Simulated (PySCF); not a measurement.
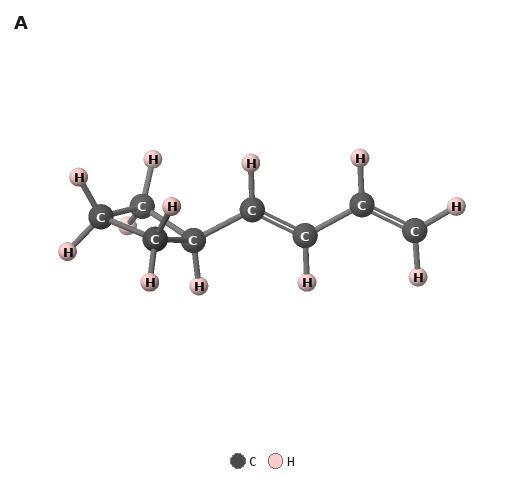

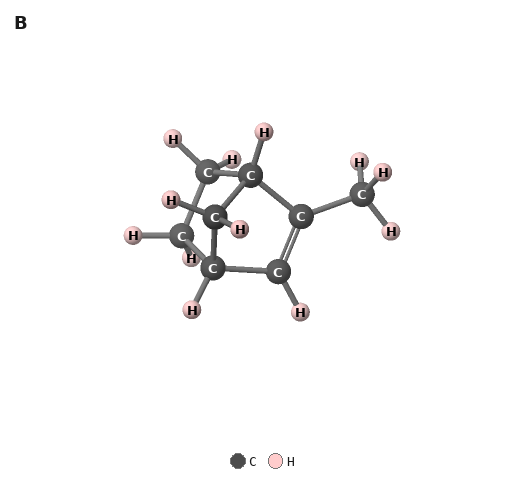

2 stationary structures of one formula. Geometries: GFN2-xTB. Electronic energies: PBE0/pcSseg-1 (PySCF 2.14.0), without zero-point energy. No frequency run is at hand to confirm each as a minimum. Each is one conformer, not always the lowest.

How are they related?

Answer. They are constitutional isomers of C8H12: A `C=C/C=C/C1CCC1`, B `CC1=C[C@@H]2CC[C@H]1C2`.

Which structure is the most stable?

Answer. B is lowest; A lies 124.4 kJ/mol above it.

Run times: of two timed runs behind this (PBE0/pcSseg-1 NMR shielding; inputs of 20 atoms), the shorter took 24 s of wall time and the longer 32 s, on one thread (processor not recorded).
